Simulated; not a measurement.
# Al15GaN16 (superlattice of 1 GaN and 15 AlN bilayers): relaxing cell and atoms and single point

The task, for Al15GaN16 (superlattice of 1 GaN and 15 AlN bilayers): 3 runs in a chain (relaxing cell and atoms and single point).

Method: DFT PBE, scalar-relativistic, plane waves, PAW, and further levels as typed in the inputs.

**1. The system as given**

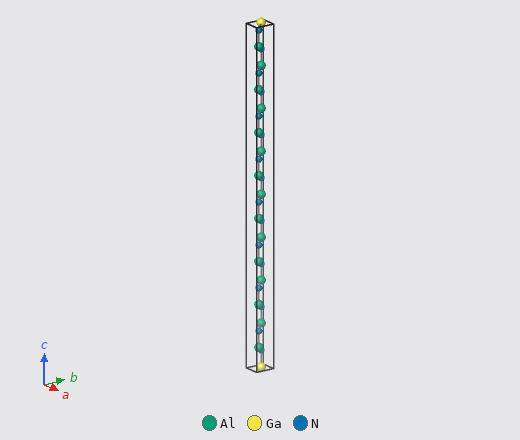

Start, viewed slightly off an axis; aluminium teal, gallium yellow, nitrogen blue. Atoms on the faces are drawn again on the opposite ones.

As a file:

```
Al Ga N
1.0
     3.12980    0.00000    0.00000
    -1.56490    2.71049    0.00000
     0.00000    0.00000   39.94000
Al Ga N
15 1 16
Direct
  0.66667 0.33333 0.06485
  0.33333 0.66667 0.12719
  0.66667 0.33333 0.18953
  0.33333 0.66667 0.25188
  0.66667 0.33333 0.31422
  0.33333 0.66667 0.37656
  0.66667 0.33333 0.43891
  0.33333 0.66667 0.50125
  0.66667 0.33333 0.56360
  0.33333 0.66667 0.62594
  0.66667 0.33333 0.68828
  0.33333 0.66667 0.75063
  0.66667 0.33333 0.81297
  0.33333 0.66667 0.87531
  0.66667 0.33333 0.93766
  0.33333 0.66667 0.00000
  0.33333 0.66667 0.04882
  0.66667 0.33333 0.11242
  0.33333 0.66667 0.17476
  0.66667 0.33333 0.23711
  0.33333 0.66667 0.29945
  0.66667 0.33333 0.36179
  0.33333 0.66667 0.42414
  0.66667 0.33333 0.48648
  0.33333 0.66667 0.54882
  0.66667 0.33333 0.61117
  0.33333 0.66667 0.67351
  0.66667 0.33333 0.73585
  0.33333 0.66667 0.79820
  0.66667 0.33333 0.86054
  0.33333 0.66667 0.92288
  0.66667 0.33333 0.98523
```

**2. Relaxing cell and atoms: Al15GaN16 (superlattice of 1 GaN and 15 AlN bilayers), no spin**

input.yaml reads:

```yaml
crystal:
  lattice:
    - [3.1298, 0.0, 0.0]
    - [-1.5649, 2.7104863088, 0.0]
    - [0.0, 0.0, 39.94]
  atoms:
    - { symbol: Al, position: [0.6666666667, 0.3333333333, 0.06484727] }
    - { symbol: Al, position: [0.3333333333, 0.6666666667, 0.12719079] }
    - { symbol: Al, position: [0.6666666667, 0.3333333333, 0.1895343] }
    - { symbol: Al, position: [0.3333333333, 0.6666666667, 0.25187782] }
    - { symbol: Al, position: [0.6666666667, 0.3333333333, 0.31422133] }
    - { symbol: Al, position: [0.3333333333, 0.6666666667, 0.37656485] }
    - { symbol: Al, position: [0.6666666667, 0.3333333333, 0.43890836] }
    - { symbol: Al, position: [0.3333333333, 0.6666666667, 0.50125188] }
    - { symbol: Al, position: [0.6666666667, 0.3333333333, 0.56359539] }
    - { symbol: Al, position: [0.3333333333, 0.6666666667, 0.62593891] }
    - { symbol: Al, position: [0.6666666667, 0.3333333333, 0.68828242] }
    - { symbol: Al, position: [0.3333333333, 0.6666666667, 0.75062594] }
    - { symbol: Al, position: [0.6666666667, 0.3333333333, 0.81296945] }
    - { symbol: Al, position: [0.3333333333, 0.6666666667, 0.87531297] }
    - { symbol: Al, position: [0.6666666667, 0.3333333333, 0.93765648] }
    - { symbol: Ga, position: [0.3333333333, 0.6666666667, 0.0] }
    - { symbol: "N", position: [0.3333333333, 0.6666666667, 0.04882323] }
    - { symbol: "N", position: [0.6666666667, 0.3333333333, 0.11241863] }
    - { symbol: "N", position: [0.3333333333, 0.6666666667, 0.17476214] }
    - { symbol: "N", position: [0.6666666667, 0.3333333333, 0.23710566] }
    - { symbol: "N", position: [0.3333333333, 0.6666666667, 0.29944917] }
    - { symbol: "N", position: [0.6666666667, 0.3333333333, 0.36179269] }
    - { symbol: "N", position: [0.3333333333, 0.6666666667, 0.4241362] }
    - { symbol: "N", position: [0.6666666667, 0.3333333333, 0.48647972] }
    - { symbol: "N", position: [0.3333333333, 0.6666666667, 0.54882323] }
    - { symbol: "N", position: [0.6666666667, 0.3333333333, 0.61116675] }
    - { symbol: "N", position: [0.3333333333, 0.6666666667, 0.67351027] }
    - { symbol: "N", position: [0.6666666667, 0.3333333333, 0.73585378] }
    - { symbol: "N", position: [0.3333333333, 0.6666666667, 0.7981973] }
    - { symbol: "N", position: [0.6666666667, 0.3333333333, 0.86054081] }
    - { symbol: "N", position: [0.3333333333, 0.6666666667, 0.92288433] }
    - { symbol: "N", position: [0.6666666667, 0.3333333333, 0.98522784] }
scf:
  occupations: { method: fixed }
  n_extra_bands: 4
output:
  forces: true
  stress: true
  eigenvalues: true
hamiltonian:
  xc: pbe
  pseudopotentials: { kind: paw, paw: { folder: soft_1 } }
kpoints:
  mp_grid: { grid: [8, 8, 1] }
relax:
  f_tol: 0.005
  max_steps: 60
  cell: { stress_tol: 0.03, fix: [a, b, gamma] }
```

On the command line:

```console
dft run input.yaml --threads 16 --pin off --max-ram 49152MiB --backend cpu --events-out ev --progress --plain --runs-dir out
```

Log:

```text
Warning: RAYON_NUM_THREADS=16 ignored (pool sized by the plan → 16); use --threads N
scf.n_extra_bands = 4 over 69 filled bands (N_el = 138.0): the run solves 73 bands
Engine: dft, x86_64-unknown-linux-gnu
Pseudopotentials: kind: paw
Pseudopotential: Al, paw, valence charge 3, recommended cutoff 420 eV (normal), <dir>
Pseudopotential: Ga, paw, valence charge 13, recommended cutoff 420 eV (normal), <dir>
Pseudopotential: N, paw, valence charge 5, recommended cutoff 420 eV (normal), <dir>
Functional definition: PBE
  parameter kappa = 0.804
  parameter beta = 0.06672455060314922
  exchange = pbe_x(kappa = kappa, mu = beta*pi^2/3)
  correlation = pbe_c(beta = beta)
Crystal: 32 atoms, lattice volume = 338.822 Å³
Basis set: ecut = 420 eV, 6589 PW (Γ), exchange–correlation on 48×48×540 points (8 copies of the dense FFT grid, shifted against one another)
Bands: 73, of which v1, the nominal top of the filled ones, is band 69 counted from 1 (68 counted from 0)
Symmetry: 6 space group operations
Space group: P3m1 (ITA 156), of the structure as read, at distance tolerance 7.0e-5 Å
k-points: 10 of 64 (time reversal used)
Non-local potential: Al, projectors of the file, l = 0: 2, l = 1: 2, l = 2: 1
Non-local potential: Ga, projectors of the file, l = 0: 2, l = 1: 2, l = 2: 3, l = 3: 1
Non-local potential: N, projectors of the file, l = 0: 2, l = 1: 2, l = 2: 1
PAW form: soft (Blöchl's): semilocal exchange-correlation on the pseudo side does not see the compensation charge
PAW one-centre angular grid: Al, 110 points (default); XC on 64 Gauss nodes
PAW one-centre angular grid: Ga, 590 points (default); XC on 64 Gauss nodes
PAW one-centre angular grid: N, 110 points (default); XC on 64 Gauss nodes
Initial density: superposition of atomic densities (chi_scale 0.1, normalization cell, long waves of neutral atoms (reshape's long-wave potential 6.36 eV rms, cloud 1.93 Å wide))
Initial wavefunctions: pseudopotential atomic-orbital guess
Functional: x = pbe(κ = 0.804, μ = 0.2195149727645171), c = pbe(β = 0.06672455060314922)
SCF iter   1: F=—  HF=-18053.659136 eV  |F-HF|=—  |Δ(HF+E_count)|=         —  Δρ=1.37e-1  dr2=7.47e1  ethr=3.10e-3  ⟨swp⟩=5.2  Hψ=2950  notcnv=0  defer=3
preconditioner: auto → Resta (q_TF=auto, 2.349 Å⁻¹)  ε∞=4.5  [insulator: Δε(μ)=4.618 eV  Ē_g=12.627 eV  n_scr=58 (ndim 8)  ℏωp=23.7 eV  f_vac=0.000  ε∞_Penn≈4.5]
SCF iter   2: F=—  HF=-18032.556686 eV  |F-HF|=—  |Δ(HF+E_count)|=    2.11e1  Δρ=4.63e-2  dr2=4.58e0  ethr=3.10e-3  ⟨swp⟩=3.8  Hψ=2084  notcnv=0  defer=5
SCF iter   3: F=—  HF=-18031.734373 eV  |F-HF|=—  |Δ(HF+E_count)|=   8.22e-1  Δρ=2.37e-2  dr2=1.22e0  ethr=3.10e-3  ⟨swp⟩=1.1  Hψ=886  notcnv=0  defer=6
SCF iter   4: F=—  HF=-18031.632574 eV  |F-HF|=—  |Δ(HF+E_count)|=   1.02e-1  Δρ=2.48e-3  dr2=1.63e-2  ethr=8.84e-4  ⟨swp⟩=2.9  Hψ=1287  notcnv=0  defer=18
SCF iter   5: F=—  HF=-18031.644612 eV  |F-HF|=—  |Δ(HF+E_count)|=   1.20e-2  Δρ=1.55e-3  dr2=8.01e-3  ethr=1.18e-5  ⟨swp⟩=3.6  Hψ=1486  notcnv=0  defer=20
SCF iter   6: F=—  HF=-18031.643145 eV  |F-HF|=—  |Δ(HF+E_count)|=   1.47e-3  Δρ=2.75e-4  dr2=2.63e-4  ethr=5.81e-6  ⟨swp⟩=3.2  Hψ=1454  notcnv=0  defer=20
SCF iter   7: F=—  HF=-18031.643271 eV  |F-HF|=—  |Δ(HF+E_count)|=   1.25e-4  Δρ=1.31e-4  dr2=4.10e-5  ethr=1.90e-7  ⟨swp⟩=2.0  Hψ=1432  notcnv=0  defer=17
SCF iter   8: F=—  HF=-18031.643348 eV  |F-HF|=—  |Δ(HF+E_count)|=   7.70e-5  Δρ=5.34e-5  dr2=8.02e-6  ethr=2.97e-8  ⟨swp⟩=2.0  Hψ=1458  notcnv=0  defer=14
SCF iter   9: F=—  HF=-18031.643342 eV  |F-HF|=—  |Δ(HF+E_count)|=   5.60e-6  Δρ=1.27e-5  dr2=4.20e-7  ethr=5.81e-9  ⟨swp⟩=2.0  Hψ=1420  notcnv=0  defer=14
SCF iter  10: F=-18031.643342 eV  HF=-18031.643342 eV  |F-HF|=3.16e-8  |Δ(HF+E_count)|=   9.51e-8  Δρ=5.23e-6  dr2=7.48e-8  ethr=7.25e-11  ⟨swp⟩=10.1  Hψ=3781  notcnv=0
SCF 1 converged in 10 iterations: F = -18031.643342 eV  dr2 = 7.48e-8
relax step   1: F+E_penalty+E_count = -18031.64334219 eV  Δ(F+E_penalty+E_count) = +0.000e0 eV  max|allowed force component| = 1.142e0 eV/Å  Δτ_max = 0.0000 Å  P = +2.282 GPa  Ω = 338.822 Å³  fix = [a, b, gamma]  reactions: a +1.540, b +1.540 GPa  (10 SCF iters, dr2 threshold 1.00e-7 eV, accepted)
[... from here on, the SCF cycles and remarks between the steps are left out ...]
relax step   2: F+E_penalty+E_count = -18031.73889542 eV  Δ(F+E_penalty+E_count) = -9.555e-2 eV  max|allowed force component| = 3.849e-1 eV/Å  Δτ_max = 0.0560 Å  P = +1.125 GPa  Ω = 340.755 Å³  energy of the carried Pulay correction = -3.182e-3 eV  fix = [a, b, gamma]  reactions: a +0.914, b +0.914 GPa  (6 SCF iters, dr2 threshold 3.20e-6 eV, accepted)
relax step   3: F+E_penalty+E_count = -18031.74800715 eV  Δ(F+E_penalty+E_count) = -9.112e-3 eV  max|allowed force component| = 4.472e-2 eV/Å  Δτ_max = 0.0202 Å  P = +0.488 GPa  Ω = 341.869 Å³  energy of the carried Pulay correction = -5.008e-3 eV  fix = [a, b, gamma]  reactions: a +0.650, b +0.650 GPa  (6 SCF iters, dr2 threshold 3.20e-6 eV, accepted)
relax step   4: F+E_penalty+E_count = -18031.74858722 eV  Δ(F+E_penalty+E_count) = -5.801e-4 eV  max|allowed force component| = 2.372e-2 eV/Å  Δτ_max = 0.0030 Å  P = +0.501 GPa  Ω = 341.842 Å³  energy of the carried Pulay correction = -4.963e-3 eV  fix = [a, b, gamma]  reactions: a +0.748, b +0.748 GPa  (5 SCF iters, dr2 threshold 1.25e-7 eV, accepted)
relax step   5: F+E_penalty+E_count = -18031.74859398 eV  Δ(F+E_penalty+E_count) = -6.763e-6 eV  max|allowed force component| = 1.365e-2 eV/Å  Δτ_max = 0.0014 Å  P = +0.499 GPa  Ω = 341.843 Å³  energy of the carried Pulay correction = -4.965e-3 eV  fix = [a, b, gamma]  reactions: a +0.751, b +0.751 GPa  (5 SCF iters, dr2 threshold 3.52e-8 eV, accepted)
relax step   6: F+E_penalty+E_count = -18031.74860931 eV  Δ(F+E_penalty+E_count) = -1.532e-5 eV  max|allowed force component| = 1.497e-3 eV/Å  Δτ_max = 0.0008 Å  P = +0.500 GPa  Ω = 341.841 Å³  energy of the carried Pulay correction = -4.962e-3 eV  fix = [a, b, gamma]  reactions: a +0.750, b +0.750 GPa  (5 SCF iters, dr2 threshold 1.16e-8 eV, accepted)
relax step   7: F+E_penalty+E_count = -18031.75440238 eV  Δ(F+E_penalty+E_count) = -5.793e-3 eV  max|allowed force component| = 1.500e-3 eV/Å  Δτ_max = 0.0000 Å  P = +0.532 GPa  Ω = 341.841 Å³  fix = [a, b, gamma]  reactions: a +0.769, b +0.769 GPa  stress off target by 5.95e-2 GPa on what of the cell is left free  SCF on the basis re-selected at this cell (its energy is not comparable with the rows above)  (6 SCF iters)
relax step   8: F+E_penalty+E_count = -18031.75431446 eV  Δ(F+E_penalty+E_count) = +8.793e-5 eV  max|allowed force component| = 1.374e-3 eV/Å  Δτ_max = 0.0002 Å  P = +0.499 GPa  Ω = 341.901 Å³  energy of the carried Pulay correction = -9.819e-5 eV  fix = [a, b, gamma]  reactions: a +0.752, b +0.752 GPa  (5 SCF iters, dr2 threshold 8.86e-9 eV, accepted)
relax step   9: F+E_penalty+E_count = -18031.75444053 eV  Δ(F+E_penalty+E_count) = -1.261e-4 eV  max|allowed force component| = 1.366e-3 eV/Å  Δτ_max = 0.0000 Å  P = +0.500 GPa  Ω = 341.901 Å³  fix = [a, b, gamma]  reactions: a +0.752, b +0.752 GPa  stress off target by 4.27e-3 GPa on what of the cell is left free  SCF on the basis re-selected at this cell (its energy is not comparable with the rows above)  (5 SCF iters)
basis re-selected at this cell: Δ(F+E_penalty+E_count) = -1.261e-4 eV, ΔP = +0.000 GPa vs the last step (what re-selecting the basis moved, of the pressure what is left beyond the Pulay correction that the steps carried, after the strain that the cell walked since its last selection, with what the two solves' SCF thresholds leave and, on support functions, any second-order correction that the steps lacked; it is no measure of the basis error at this ecutwfc). This SCF's stress stands 4.27e-3 GPa from its target on what of the cell is left free (relax.cell.stress_tol is 3.00e-2 GPa) and its largest allowed force component is 1.37e-3 eV/Å (relax.f_tol is 5.00e-3 eV/Å): within both
SCF converged after 5 iterations
Free energy (F): -18031.754441 eV
Harris-Foulkes:  -18031.754441 eV  (|F-HF|=7.28e-12)
Internal energy: -18031.754441 eV  (E = F + TS)
E sigma→0 (E₀):  -18031.754441 eV
Fermi energy:    7.430502 eV
--- Per-component energies (eV) ---
  E_band       = 185.421972
  E_kinetic    = 2580.129860
  E_local      = -10634.730779  (includes V_loc(G=0)·N_el)
  E_nonlocal   = 611.614299
  E_hartree    = 5078.156892
  E_xc         = -1605.096011
  E_vxc        = -1731.914601  (∫ρ·V_xc dr)
  E_paw        = -11091.010581  (= ΣΔE_a)
  E_vpaw       = -796.004499  (= ΣTr[D̂ρ^β])
  E_aug_tail   = 0.013697  (compensation charges beyond the density's cutoff)
  E_ewald      = -2970.831818
  E_smearing   = -0.000000  (= −TS)
  E_closure    = 0.000000  (closes the sum)
  Σ components = -18031.754441   (vs F -18031.754441, Δ=0.00e0)
--- Forces (eV/Å), atoms counted from 1 ---
  atom   1  Al     0.00000000    -0.00000000    -0.00088898
  atom   2  Al     0.00000000     0.00000000     0.00030875
  atom   3  Al     0.00000000    -0.00000000     0.00013316
  atom   4  Al     0.00000000     0.00000000     0.00001157
  atom   5  Al     0.00000000    -0.00000000    -0.00001290
  atom   6  Al     0.00000000     0.00000000    -0.00002087
  atom   7  Al     0.00000000    -0.00000000    -0.00001912
  atom   8  Al     0.00000000     0.00000000    -0.00000691
  atom   9  Al    -0.00000000    -0.00000000     0.00001304
  atom  10  Al     0.00000000     0.00000000     0.00003922
  atom  11  Al     0.00000000    -0.00000000     0.00007351
  atom  12  Al     0.00000000     0.00000000     0.00011416
  atom  13  Al     0.00000000    -0.00000000     0.00009182
  atom  14  Al     0.00000000     0.00000000    -0.00007454
  atom  15  Al     0.00000000    -0.00000000    -0.00050917
  atom  16  Ga     0.00000000    -0.00000000     0.00132431
  atom  17  N      0.00000000     0.00000000     0.00136016
  atom  18  N      0.00000000    -0.00000000    -0.00050878
  atom  19  N      0.00000000    -0.00000000    -0.00016763
  atom  20  N      0.00000000    -0.00000000    -0.00003341
  atom  21  N      0.00000000     0.00000000     0.00001151
  atom  22  N     -0.00000000    -0.00000000     0.00002349
  atom  23  N      0.00000000    -0.00000000     0.00002236
  atom  24  N      0.00000000     0.00000000     0.00001413
  atom  25  N      0.00000000     0.00000000    -0.00000132
  atom  26  N     -0.00000000     0.00000000    -0.00002296
  atom  27  N      0.00000000     0.00000000    -0.00005497
  atom  28  N     -0.00000000     0.00000000    -0.00010274
  atom  29  N      0.00000000     0.00000000    -0.00014869
  atom  30  N     -0.00000000     0.00000000     0.00003514
  atom  31  N      0.00000000     0.00000000     0.00036927
  atom  32  N     -0.00000000    -0.00000000    -0.00136553
  max |Σ_I F_I| component: 7.10e-6 eV/Å
--- Stress (GPa, compression-positive) ---
        0.751702       0.000000       0.000000
        0.000000       0.751702       0.000000
        0.000000       0.000000      -0.004268
  P = ⅓ Tr σ = 0.4997 GPa (4.997 kbar)
--- Band table (eV; the first three rows and the last of 10) ---
  k-point 0: bands = ["-8.0722", "-7.9654", "-7.8989", "-7.7871", "-7.7375", "-7.5428", "-7.4703", "-7.2359", "-7.1133", "-6.8861", "-6.7060", "-6.5110", "-6.3090", "-6.1578", "-6.0073", "-5.8946", "-5.7473", "-5.7473", "-5.4779", "-5.4779", "-5.0595", "1.0769", "1.3116", "1.4182", "1.8842", "1.9980", "2.7200", "2.8448", "3.7199", "3.8462", "4.7940", "4.9093", "5.8444", "5.9364", "6.1872", "6.1872", "6.2496", "6.2496", "6.2995", "6.2995", "6.3466", "6.3466", "6.3848", "6.3848", "6.4459", "6.4459", "6.4851", "6.4851", "6.5637", "6.5637", "6.6037", "6.6037", "6.6817", "6.6817", "6.7089", "6.7199", "6.7199", "6.7743", "6.7786", "6.7786", "6.8206", "6.8206", "6.8737", "6.8737", "6.9377", "6.9377", "7.1171", "7.4305", "7.4305", "10.8390", "11.2686", "11.4236", "11.9408"]
[... 3 lines left out ...]
--- Relaxed structure (7 steps of the walk, 7 accepted, 2 SCFs on fresh bases) ---
  F+E_penalty+E_count = -18031.75444053 eV   max|allowed force component| = 1.366e-3 eV/Å   (the final SCF, on the basis selected at the relaxed cell)
  cell:  # Å, volume = 341.9014 Å³
    - [3.129800000020475, 1.755149001701112e-100, 3.6464109956288995e-18]
    - [-1.5649000000102375, 2.710486308782268, -1.823205497814452e-18]
    - [4.653257561648204e-17, -3.2366136725572294e-32, 40.302975651680434]
  atoms:
    - { symbol: Al, position: [0.6666666666666665, 0.3333333333333333, 0.065314856343579] }
    - { symbol: Al, position: [0.3333333333333333, 0.6666666666666666, 0.12761467793146897] }
    - { symbol: Al, position: [0.6666666666666665, 0.3333333333333333, 0.1898777171834248] }
    - { symbol: Al, position: [0.3333333333333333, 0.6666666666666666, 0.2521417604460467] }
    - { symbol: Al, position: [0.6666666666666665, 0.3333333333333333, 0.3144057332624403] }
    - { symbol: Al, position: [0.3333333333333333, 0.6666666666666666, 0.3766696650280063] }
    - { symbol: Al, position: [0.6666666666666665, 0.3333333333333333, 0.4389336608758111] }
    - { symbol: Al, position: [0.3333333333333333, 0.6666666666666666, 0.5011976166435576] }
    - { symbol: Al, position: [0.6666666666666665, 0.3333333333333333, 0.5634615836670921] }
    - { symbol: Al, position: [0.3333333333333333, 0.6666666666666666, 0.6257255895742413] }
    - { symbol: Al, position: [0.6666666666666665, 0.3333333333333333, 0.6879895381568931] }
    - { symbol: Al, position: [0.3333333333333333, 0.6666666666666666, 0.750253524362883] }
    - { symbol: Al, position: [0.6666666666666665, 0.3333333333333333, 0.8125172999202142] }
    - { symbol: Al, position: [0.3333333333333333, 0.6666666666666666, 0.8747836777694966] }
    - { symbol: Al, position: [0.6666666666666665, 0.3333333333333333, 0.9369912400526035] }
    - { symbol: Ga, position: [0.3333333333333333, 0.6666666666666666, 0.0014118345124092928] }
    - { symbol: N, position: [0.3333333333333333, 0.6666666666666666, 0.050762795158892225] }
    - { symbol: N, position: [0.6666666666666665, 0.3333333333333333, 0.11281341268603744] }
    - { symbol: N, position: [0.3333333333333333, 0.6666666666666666, 0.17508132332563756] }
    - { symbol: N, position: [0.6666666666666665, 0.3333333333333333, 0.23734405063952654] }
    - { symbol: N, position: [0.3333333333333333, 0.6666666666666666, 0.2996078287905471] }
    - { symbol: N, position: [0.6666666666666665, 0.3333333333333333, 0.36187176422373196] }
    - { symbol: N, position: [0.3333333333333333, 0.6666666666666666, 0.4241357178253562] }
    - { symbol: N, position: [0.6666666666666665, 0.3333333333333333, 0.4863997067869889] }
    - { symbol: N, position: [0.3333333333333333, 0.6666666666666666, 0.5486636823203617] }
    - { symbol: N, position: [0.6666666666666665, 0.3333333333333333, 0.6109276830922906] }
    - { symbol: N, position: [0.3333333333333333, 0.6666666666666666, 0.6731917001246155] }
    - { symbol: N, position: [0.6666666666666665, 0.3333333333333333, 0.7354556812451892] }
    - { symbol: N, position: [0.3333333333333333, 0.6666666666666666, 0.7977196003408284] }
    - { symbol: N, position: [0.6666666666666665, 0.3333333333333333, 0.8599827193985872] }
    - { symbol: N, position: [0.3333333333333333, 0.6666666666666666, 0.9222513940668993] }
    - { symbol: N, position: [0.6666666666666665, 0.3333333333333333, 0.984450874244343] }
```

Wall time 30 s (16 threads of Intel Xeon at 2.70GHz, shared host); peak memory 1.6 GiB.

Relaxation path:

```csv
step,energy from step 1 (eV/cell),largest force component (eV/Å),pressure (GPa),volume (Å³)
1,0.0000,1.1420,2.28,338.82
2,-0.0956,0.3849,1.12,340.76
3,-0.1047,0.0447,0.49,341.87
4,-0.1052,0.0237,0.50,341.84
5,-0.1053,0.0136,0.50,341.84
6,-0.1053,0.0015,0.50,341.84
7,-0.1111,0.0015,0.53,341.84
8,-0.1110,0.0014,0.50,341.90
9,-0.1111,0.0014,0.50,341.90
```

Step 1 is the start. Steps 7, 9 each repeat the geometry before them on a plane-wave basis chosen anew, so the energy can jump there without any move.

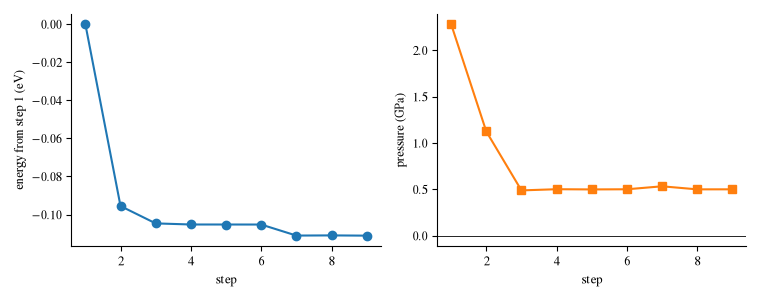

Energy and pressure along the relaxation.

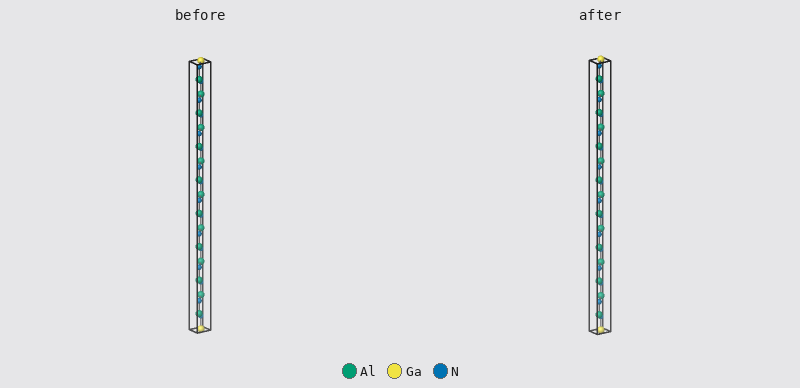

Before and after, at one scale.

|  | before | after | change |
| --- | --- | --- | --- |
| a (Å) | 3.130 | 3.130 | 0.0 % |
| b (Å) | 3.130 | 3.130 | 0.0 % |
| c (Å) | 39.940 | 40.303 | +0.9 % |
| volume (Å³/atom) | 10.59 | 10.68 | +0.9 % |
| shortest distance (Å) | 1.900 | 1.900 | 0.0 % |
| space group (0.01 Å) | P3m1 | P3m1 | same |

Forces and stress were held to the start's 6 operations: a distortion of lower symmetry was not tested.

(Continued in part 2 of 2.)
